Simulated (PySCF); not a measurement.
# C2H5 (SMILES [CH2]C): a chain of runs

Wanted: a transition-state search (UHF/6-31++G**), then the harmonic vibrations, then a reaction path (UHF/6-31++G**), then the energy (UHF/6-31++G**), then a single-point energy (UHCTH147/def2-TZVPD), then a single-point energy of C2H5. Input form: a Python script.

The results are computed with PySCF 2.14.0.

**1. The system as given**

C2H5: 7 atoms, total charge 0, spin state doublet. SMILES: `[CH2]C`. The run starts from this shape.

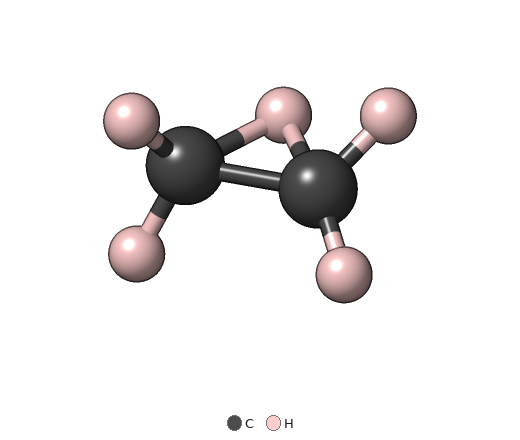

Viewed from a chosen angle; carbon dark grey, hydrogen pink.

**2. A transition-state search at UHF/6-31++G(d,p) (density fitting with cc-pvqz-jkfit, Cartesian functions) (run 1)**

File run.py:

```python
from pyscf import gto
from pyscf.geomopt.geometric_solver import kernel as optimise

system = gto.M(
    atom='''
C     -0.125610    -0.841030     0.088540
C      0.094360     0.600370    -0.103760
H     -1.119430    -1.242830     0.109160
H      0.692990    -1.489470     0.330600
H      0.965740    -0.324305    -0.413948
H      0.058050     1.141370     0.852740
H     -0.675560     1.035940    -0.740230
''',
    spin=1,
    verbose=3,
    cart=True,
    max_memory=1860,
    basis='6-31++g**',
)

hf = system.UHF()
hf = hf.density_fit(auxbasis='cc-pvqz-jkfit')
hf.max_cycle = 100
converged, mol_eq = optimise(hf, maxsteps=60, transition=True, hessian=True)
print('converged:', converged)
print(mol_eq.tostring())

hf.reset(mol_eq)
system = mol_eq
hf.kernel()
if not hf.converged:
    hf = hf.newton().run(hf.mo_coeff, hf.mo_occ)
e_final = hf.e_tot
print('E(%s) = %.9f' % ('HF', e_final))
```

On the command line:

```bash
OMP_NUM_THREADS=1 python run.py
```

The program printed:

```text
converged SCF energy = -78.4594059953311  <S^2> = 0.78448039  2S+1 = 2.0341882

maxiter                   60
transition                True
----------------------------------------------------------
 Transition state optimization requested.
Custom engine selected.
Requested bond order-based connectivity but it is not available in the current engine
Bonds will be generated from interatomic distances less than 1.20 times sum of covalent radii
Creating artificial bond to isolated atom: 5-2
21 internal coordinates being used (instead of 21 Cartesians)
Internal coordinate system (atoms numbered from 1):
Distance 1-2
Distance 1-3
Distance 1-4
Distance 2-6
Distance 2-7
Distance 2-5
Angle 2-1-4
Angle 3-1-4
Angle 1-2-6
Angle 1-2-7
Angle 1-2-5
Angle 6-2-7
Angle 5-2-7
Out-of-Plane 1-2-3-4
Out-of-Plane 2-5-6-7
Dihedral 3-1-2-6
Dihedral 3-1-2-7
Dihedral 3-1-2-5
Dihedral 4-1-2-6
Dihedral 4-1-2-7
Dihedral 4-1-2-5
Translation-X 1-7
Translation-Y 1-7
Translation-Z 1-7
Rotation-A 1-7
Rotation-B 1-7
Rotation-C 1-7
> ===== Optimization Info: ====
[... 4 lines left out ...]
> Will converge when all 5 criteria are reached:
[... 40 lines left out ...]
Note: Free energy does not include contribution from imaginary mode(s)
[... 11 lines left out ...]
Step    0 : Gradient = 5.520e-02/1.109e-01 (rms/max) Energy = -78.4594059955
[... 91 lines left out ...]
converged SCF energy = -78.4668416169236  <S^2> = 0.83586717  2S+1 = 2.084099
[... 103 lines left out ...]
converged SCF energy = -78.4993484139211  <S^2> = 0.81020621  2S+1 = 2.0593263
[... 103 lines left out ...]
converged SCF energy = -78.514468171556  <S^2> = 0.79675004  2S+1 = 2.0462161
[... 103 lines left out ...]
converged SCF energy = -78.5201630637158  <S^2> = 0.79247633  2S+1 = 2.0420346
[... 103 lines left out ...]
converged SCF energy = -78.5209295910844  <S^2> = 0.79089381  2S+1 = 2.0404841
[... 67 lines left out ...]
Converged! =D
[... 1 line left out ...]
converged: True
C          -0.07778629       -0.89534195        0.11451951
C          -0.03880224        0.58353694        0.00083676
H          -0.86025654       -1.43791466       -0.38175805
H           0.45129823       -1.37320149        0.91735829
H           0.68864940       -0.23334274       -0.69381601
H           0.52025941        1.14971968        0.72175486
H          -0.79463536        1.08493928       -0.57387864

converged SCF energy = -78.52092918894  <S^2> = 0.79090702  2S+1 = 2.040497
E(HF) = -78.520929189
```

Run time: 60 s. Hardware: 1 thread of Arm Neoverse V2, shared host; peak memory 0.49 GiB.

Steps, from the record of the run:

| step | energy from the first frame kept (eV) | largest force (eV/Å) |
| --- | --- | --- |
| 0 | 0.0000 | 5.7015 |
| 1 | -0.0079 | 5.4045 |
| 2 | -0.0249 | 4.9287 |
| 3 | -0.0706 | 4.1658 |
| 4 | -0.2023 | 3.0546 |
| 5 | -0.4369 | 2.1470 |
| 6 | -0.6961 | 1.8484 |
| 7 | -0.9046 | 1.7228 |
| 8 | -1.0869 | 1.2109 |
| 9 | -1.2204 | 1.2583 |
| 10 | -1.3362 | 0.7372 |
| 11 | -1.4250 | 0.7523 |
| 12 | -1.4983 | 0.4730 |
| 13 | -1.5545 | 0.4315 |
| 14 | -1.5963 | 0.3184 |
| 15 | -1.6289 | 0.2362 |
| 16 | -1.6533 | 0.1764 |
| 17 | -1.6681 | 0.1271 |
| 18 | -1.6739 | 0.0986 |
| 19 | -1.6740 | 0.0357 |
| 20 | -1.6741 | 0.0315 |
| 21 | -1.6741 | 0.0193 |
| 22 | -1.6741 | 0.0055 |

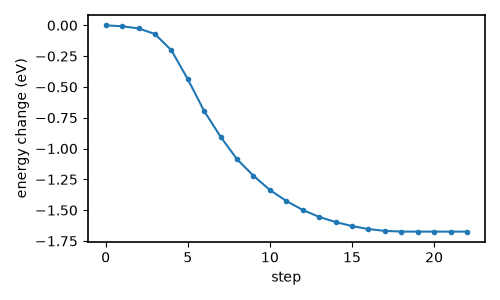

Energy along the run.

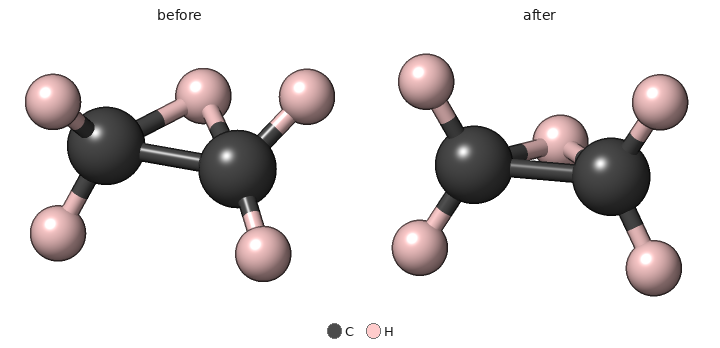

Before and after, at one scale.

After the run. Bond lengths: C1–C2 1.484 Å, C1–H3 1.074 Å, C1–H4 1.074 Å, C2–H6 1.074 Å, C2–H7 1.074 Å. Angles: C1–C2–H6 119.2°, C1–C2–H7 119.2°, C2–C1–H3 119.2°, C2–C1–H4 119.2°, H6–C2–H7 118.7°, H3–C1–H4 118.7°. A long bond or contact: C2–H5 1.296 Å.

**3. Vibrational wavenumbers at UHF/6-31++G(d,p) (density fitting with cc-pvqz-jkfit, Cartesian functions) (run 2)**

File calc.py:

```python
import numpy
from pyscf import gto, symm
from pyscf.hessian import thermo

mol = gto.M(
    atom='''
C     -0.030086    -0.738380     0.066981
C      0.008969     0.740492    -0.046775
H     -0.822717    -1.279904    -0.413980
H      0.514283    -1.217304     0.858895
H      0.735243    -0.076502    -0.742488
H      0.580910     1.305587     0.664833
H     -0.756090     1.242985    -0.608042
''',
    max_memory=1860,
    basis='6-31++g**',
    verbose=4,
    cart=True,
    spin=1,
)

calc0 = mol.UHF()
calc0 = calc0.density_fit(auxbasis='cc-pvqz-jkfit')
calc0.max_cycle = 100
calc0.kernel()
if not calc0.converged:
    calc0 = calc0.newton().run(calc0.mo_coeff, calc0.mo_occ)

e_final = calc0.e_tot
print('Final energy', e_final)
hess = calc0.Hessian().kernel()
modes = thermo.harmonic_analysis(mol, hess)
print('frequencies (1/cm)', numpy.round(modes['freq_wavenumber'], 1))
symm.geom.TOLERANCE = 1e-3  # for the symmetry number
th = thermo.thermo(calc0, modes['freq_au'], 200, 101325)
thermo.dump_thermo(mol, th)
```

On the command line:

```bash
OMP_NUM_THREADS=1 python calc.py
```

The program printed:

```text
PySCF version 2.14.0

[... 89 lines left out ...]
converged SCF energy = -78.5208970350369  <S^2> = 0.7909164  2S+1 = 2.0405062
Final energy -78.52089703503688
[... 17 lines left out ...]
Gibbs free energy [Eh] -78.47663
```

It took 39 s on 1 thread of Arm Neoverse V2, shared host; peak memory 0.47 GiB.

**4. A reaction path at UHF/6-31++G(d,p) (density fitting with cc-pvqz-jkfit, Cartesian functions, path step 0.2 bohr*amu^0.5) (run 3)**

File job.py:

```python
import numpy
from pyscf import gto
from pyscf.hessian import thermo

mol = gto.Mole()
mol.atom = '''
C   -0.077786  -0.895342   0.114520
C   -0.038802   0.583537   0.000837
H   -0.860257  -1.437915  -0.381758
H    0.451298  -1.373201   0.917358
H    0.688649  -0.233343  -0.693816
H    0.520259   1.149720   0.721755
H   -0.794635   1.084939  -0.573879
'''
mol.basis = '6-31++g**'
mol.charge = 0
mol.spin = 1
mol.verbose = 3
mol.cart = True
mol.max_memory = 1860
mol.build()

calc0 = mol.UHF()
calc0 = calc0.density_fit(auxbasis='cc-pvqz-jkfit')
calc0.max_cycle = 100
calc0.kernel()
if not calc0.converged:
    calc0 = calc0.newton().run(calc0.mo_coeff, calc0.mo_occ)
modes = thermo.harmonic_analysis(mol, calc0.Hessian().kernel())
print('lowest modes (1/cm)', numpy.round(modes['freq_wavenumber'][:3], 1))
w = numpy.sqrt(mol.atom_mass_list(isotope_avg=True))[:, None]
mode = modes['norm_mode'][0] * w
mode /= numpy.linalg.norm(mode)
scanner = calc0.nuc_grad_method().as_scanner()
x_ts, e_ts, ds = mol.atom_coords() * w, calc0.e_tot, 0.2  # mass-weighted, bohr amu^1/2
path = []
for sign in (1, -1):
    x, e_old = x_ts + sign * ds * mode, e_ts
    for k in range(1, 13):
        e, g = scanner(mol.set_geom_(x / w, unit='bohr', inplace=False))
        if e > e_old:
            break
        path.append((sign * k * ds, e, x / w, g))
        d1 = -g / w / numpy.linalg.norm(g / w)
        g2 = scanner(mol.set_geom_((x + 0.5 * ds * d1) / w, unit='bohr', inplace=False))[1] / w  # midpoint rule
        x, e_old = x - ds * g2 / numpy.linalg.norm(g2), e
path.sort(key=lambda p: p[0])
print('s (bohr amu^1/2)   E - E(TS) (kcal/mol)')
for s, e, x, g in path:
    print('%7.2f %10.3f' % (s, (e - e_ts) * 627.5095))
for s, e, x, g in (path[0], path[-1]):
    print('end at s = %.2f' % s)
    print(mol.set_geom_(x, unit='bohr', inplace=False).tostring())
```

On the command line:

```bash
OMP_NUM_THREADS=1 python job.py
```

The program printed:

```text
converged SCF energy = -78.5209291889692  <S^2> = 0.79090701  2S+1 = 2.040497
lowest modes (1/cm) [  0. +2324.9j 611.5   +0.j  832.1   +0.j ]

WARN: Mole.unit (angstrom) is changed to bohr

converged SCF energy = -78.5248524346448  <S^2> = 0.78226463  2S+1 = 2.0320085
--------------- DFUHF_Scanner gradients ---------------
         x                y                z
0 C    -0.0199541519    -0.0141200361     0.0209520457
1 C     0.0198009743    -0.0174449050    -0.0191038027
2 H     0.0004801676    -0.0008286285    -0.0011236921
3 H     0.0010943863    -0.0007866813    -0.0004553916
4 H    -0.0006827920     0.0352995367    -0.0010745893
5 H    -0.0006485586    -0.0010784505     0.0000824452
6 H    -0.0000900257    -0.0010408354     0.0007229847
----------------------------------------------

WARN: Mole.unit (angstrom) is changed to bohr

[... 56 lines left out ...]
converged SCF energy = -78.5546042162656  <S^2> = 0.76217414  2S+1 = 2.0121373
[... 67 lines left out ...]
WARN: Mole.unit (angstrom) is changed to bohr
[... 57 lines left out ...]
converged SCF energy = -78.598597856152  <S^2> = 0.76239358  2S+1 = 2.0123554
[... 67 lines left out ...]
WARN: Mole.unit (angstrom) is changed to bohr
[... 57 lines left out ...]
converged SCF energy = -78.5349625488562  <S^2> = 0.76954364  2S+1 = 2.0194491
[... 67 lines left out ...]
WARN: Mole.unit (angstrom) is changed to bohr
[... 57 lines left out ...]
converged SCF energy = -78.5880144492093  <S^2> = 0.76211071  2S+1 = 2.0120743
[... 67 lines left out ...]
WARN: Mole.unit (angstrom) is changed to bohr
[... 57 lines left out ...]
converged SCF energy = -78.5978482010019  <S^2> = 0.76178904  2S+1 = 2.0117545
[... 18 lines left out ...]
WARN: Mole.unit (angstrom) is changed to bohr

C          -0.13132176       -0.91748786        0.16981343
C           0.02353714        0.55001677       -0.06047056
H          -0.84254048       -1.48947753       -0.39334742
H           0.46539723       -1.42449884        0.90217912
H           0.75940351        0.65403992       -0.81149709
H           0.38468459        1.08753152        0.79922908
H          -0.86652910        1.02590397       -0.43524126
end at s = 2.00

WARN: Mole.unit (angstrom) is changed to bohr

C          -0.01412028       -0.87486210        0.04904690
C          -0.09085306        0.61667353        0.05187380
H          -0.92886547       -1.35493883       -0.25363742
H           0.32027025       -1.29300452        0.98288931
H           0.71337378       -1.13084438       -0.67297869
H           0.53676656        1.19729462        0.69876240
H          -0.77462770        1.13281713       -0.59335731
```

It took 74 s on 1 thread of Arm Neoverse V2, shared host; peak memory 0.47 GiB.

Steps, from the record of the run:

| step | energy from the first frame kept (eV) | largest force (eV/Å) |
| --- | --- | --- |
| 0 | 0.0000 | 1.4486 |
| 1 | 0.0531 | 1.2071 |
| 2 | 0.1812 | 1.8257 |
| 3 | 0.3600 | 2.2748 |
| 4 | 0.5906 | 2.6112 |
| 5 | 0.8727 | 2.8582 |
| 6 | 1.2010 | 3.0239 |
| 7 | 1.5599 | 3.1968 |
| 8 | 1.9126 | 2.9024 |
| 9 | 2.1877 | 1.8153 |
| 10 | 2.1877 | 1.8164 |
| 11 | 1.9124 | 2.9036 |
| 12 | 1.5597 | 3.1979 |
| 13 | 1.2007 | 3.0224 |
| 14 | 0.8723 | 2.8565 |
| 15 | 0.5903 | 2.6095 |
| 16 | 0.3597 | 2.2732 |
| 17 | 0.1810 | 1.8243 |
| 18 | 0.0529 | 1.2054 |
| 19 | 0.0000 | 1.4534 |

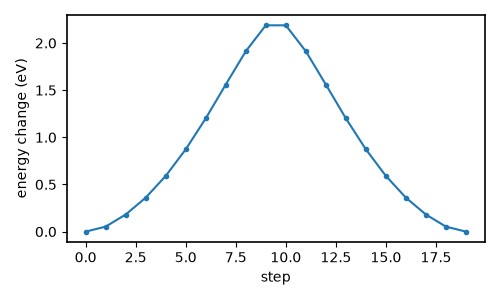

Energy along the run.

**5. The energy at UHF/6-31++G(d,p) (density fitting with cc-pvqz-jkfit, Cartesian functions) (run 4)**

File input.py:

```python
from pyscf import gto

molecule = gto.M(
    atom='''
C       -0.125610      -0.841030       0.088540
C        0.094360       0.600370      -0.103760
H       -1.119430      -1.242830       0.109160
H        0.692990      -1.489470       0.330600
H        1.075180       0.795660      -0.537040
H        0.058050       1.141370       0.852740
H       -0.675560       1.035940      -0.740230
''',
    max_memory=1860,
    basis='6-31++g**',
    verbose=4,
    spin=1,
    cart=True,
)

hf = molecule.UHF()
hf = hf.density_fit(auxbasis='cc-pvqz-jkfit')
hf.max_cycle = 100
hf.kernel()
if not hf.converged:
    hf = hf.newton().run(hf.mo_coeff, hf.mo_occ)

e_tot = hf.e_tot
print('Final energy', e_tot)
```

On the command line:

```bash
OMP_NUM_THREADS=1 python input.py
```

The program printed:

```text
PySCF version 2.14.0

[... 93 lines left out ...]
converged SCF energy = -78.6070011704506  <S^2> = 0.76221362  2S+1 = 2.0121765
Final energy -78.60700117045056
```

Run time: 1.2 s. Hardware: 1 thread of Arm Neoverse V2, shared host; peak memory 0.14 GiB.

**6. A single-point energy at UHCTH147/def2-TZVPD (density fitting with cc-pvtz-jkfit) (run 5)**

File mol.xyz:

```xyz
7
C2H5
C     -0.077786    -0.895342     0.114520
C     -0.038802     0.583537     0.000837
H     -0.860257    -1.437915    -0.381758
H      0.451298    -1.373201     0.917358
H      0.688649    -0.233343    -0.693816
H      0.520259     1.149720     0.721755
H     -0.794635     1.084939    -0.573879
```

File calc.py:

```python
from pyscf import gto, dft

mol = gto.M(
    atom='mol.xyz',
    verbose=4,
    max_memory=1860,
    spin=1,
    basis='def2-tzvpd',
)

mf = dft.UKS(mol)
mf.xc = 'hcth147'
mf = mf.density_fit(auxbasis='cc-pvtz-jkfit')
mf.max_cycle = 100
mf.kernel()
if not mf.converged:
    mf = mf.newton().run(mf.mo_coeff, mf.mo_occ)

e_tot = mf.e_tot
print('E = %.10f Eh' % e_tot)
```

On the command line:

```bash
OMP_NUM_THREADS=1 python calc.py
```

The program printed:

```text
PySCF version 2.14.0

[... 54 lines left out ...]
WARN: HOMO -0.162484879936873 >= LUMO -0.162484879936876
[... 38 lines left out ...]
converged SCF energy = -79.133215723447  <S^2> = 0.75597168  2S+1 = 2.0059628
E = -79.1332157234 Eh
```

It took 10 s on 1 thread of Arm Neoverse V2, shared host; peak memory 0.43 GiB.

**7. The energy at UHCTH147/def2-TZVPD (density fitting with cc-pvtz-jkfit) (run 6)**

File start.xyz:

```xyz
7

C     -0.125610    -0.841030     0.088540
C      0.094360     0.600370    -0.103760
H     -1.119430    -1.242830     0.109160
H      0.692990    -1.489470     0.330600
H      1.075180     0.795660    -0.537040
H      0.058050     1.141370     0.852740
H     -0.675560     1.035940    -0.740230
```

File run.py:

```python
# [CH2]C
from pyscf import gto, dft

system = gto.M(
    atom='start.xyz',
    max_memory=1860,
    charge=0,
    spin=1,
    verbose=4,
    basis='def2-tzvpd',
)

mf = dft.UKS(system, xc='hcth147')
mf = mf.density_fit(auxbasis='cc-pvtz-jkfit')
mf.max_cycle = 100
mf.kernel()
if not mf.converged:
    mf = mf.newton().run(mf.mo_coeff, mf.mo_occ)

etot = mf.e_tot
print('E = %.10f Eh' % etot)
```

On the command line:

```bash
OMP_NUM_THREADS=1 python run.py
```

The program printed:

```text
PySCF version 2.14.0

[... 91 lines left out ...]
converged SCF energy = -79.19539782026  <S^2> = 0.75531129  2S+1 = 2.0053043
E = -79.1953978203 Eh
```

Run time: 10 s. Hardware: 1 thread of Arm Neoverse V2, shared host; peak memory 0.43 GiB.

**8. Summary of results**

```
                                                      quantity                   value
                 run 1, UHF/6-31++G**: total energy at the end            -78.52093 Eh
                           run 1, UHF/6-31++G**: dipole moment                  0.00 D
      run 1, UHF/6-31++G**: HOMO energy (highest over α and β)                -7.21 eV
       run 1, UHF/6-31++G**: LUMO energy (lowest over α and β)                 1.25 eV
                                    run 1, UHF/6-31++G**: ⟨S²⟩                   0.791
                            run 2, UHF/6-31++G**: total energy            -78.52090 Eh
                           run 2, UHF/6-31++G**: dipole moment                  0.01 D
              run 2, UHF/6-31++G**: lowest harmonic wavenumber  2325i cm⁻¹ (imaginary)
             run 2, UHF/6-31++G**: highest harmonic wavenumber               3434 cm⁻¹
              run 3, UHF/6-31++G**: energy at the saddle point            -78.52093 Eh
             run 3, UHF/6-31++G**: highest harmonic wavenumber               3433 cm⁻¹
                            run 4, UHF/6-31++G**: total energy            -78.60700 Eh
                           run 4, UHF/6-31++G**: dipole moment                  0.20 D
      run 4, UHF/6-31++G**: HOMO energy (highest over α and β)                -9.40 eV
       run 4, UHF/6-31++G**: LUMO energy (lowest over α and β)                 1.26 eV
                                    run 4, UHF/6-31++G**: ⟨S²⟩                   0.762
                      run 5, UHCTH147/def2-TZVPD: total energy            -79.13322 Eh
                     run 5, UHCTH147/def2-TZVPD: dipole moment                  0.02 D
run 5, UHCTH147/def2-TZVPD: HOMO energy (highest over α and β)                -3.24 eV
 run 5, UHCTH147/def2-TZVPD: LUMO energy (lowest over α and β)                -1.82 eV
                              run 5, UHCTH147/def2-TZVPD: ⟨S²⟩                   0.756
                      run 6, UHCTH147/def2-TZVPD: total energy            -79.19540 Eh
                     run 6, UHCTH147/def2-TZVPD: dipole moment                  0.32 D
run 6, UHCTH147/def2-TZVPD: HOMO energy (highest over α and β)                -4.63 eV
 run 6, UHCTH147/def2-TZVPD: LUMO energy (lowest over α and β)                -2.53 eV
                              run 6, UHCTH147/def2-TZVPD: ⟨S²⟩                   0.755
```

In words: The program (run 2, UHF/6-31++G**) took a symmetry number of 1 where this shape has 2, so the entropy in its output is too high by R ln(2/1) = 1.38 cal/(mol K). 1 mode is imaginary (lowest 2325i cm⁻¹): a first-order saddle point. Mulliken charges (run 2, UHF/6-31++G**) run from -0.35 on C1 to +0.15 on H5; in a basis this large or diffuse they mean little. Mulliken charges (run 6, UHCTH147/def2-TZVPD) run from -0.65 on C1 to +0.20 on H3; in a basis this large or diffuse they mean little.
